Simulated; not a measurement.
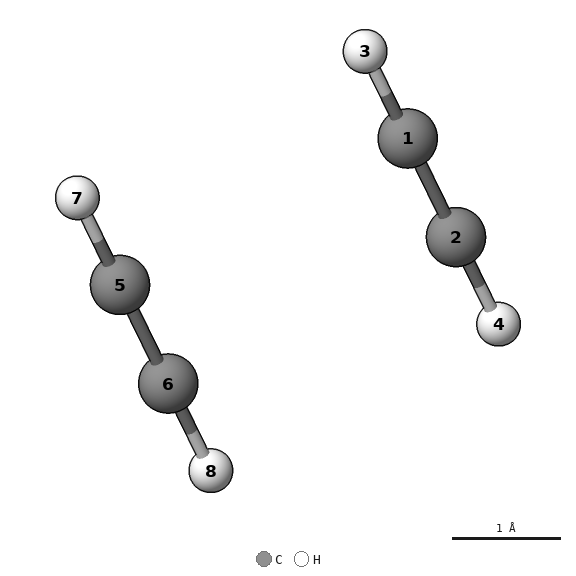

Figure made from data computed with an electronic-structure code.

Numbered structure. State: charge +1, doublet. Geometry: a fixed input geometry, not necessarily a minimum.

List the bonds and their lengths.

```json
{"bond": "C1–C2", "length (Å)": "1.200"}
{"bond": "C1–H3", "length (Å)": "1.060"}
{"bond": "C2–H4", "length (Å)": "1.060"}
{"bond": "C5–C6", "length (Å)": "1.200"}
{"bond": "C5–H7", "length (Å)": "1.060"}
{"bond": "C6–H8", "length (Å)": "1.060"}
```
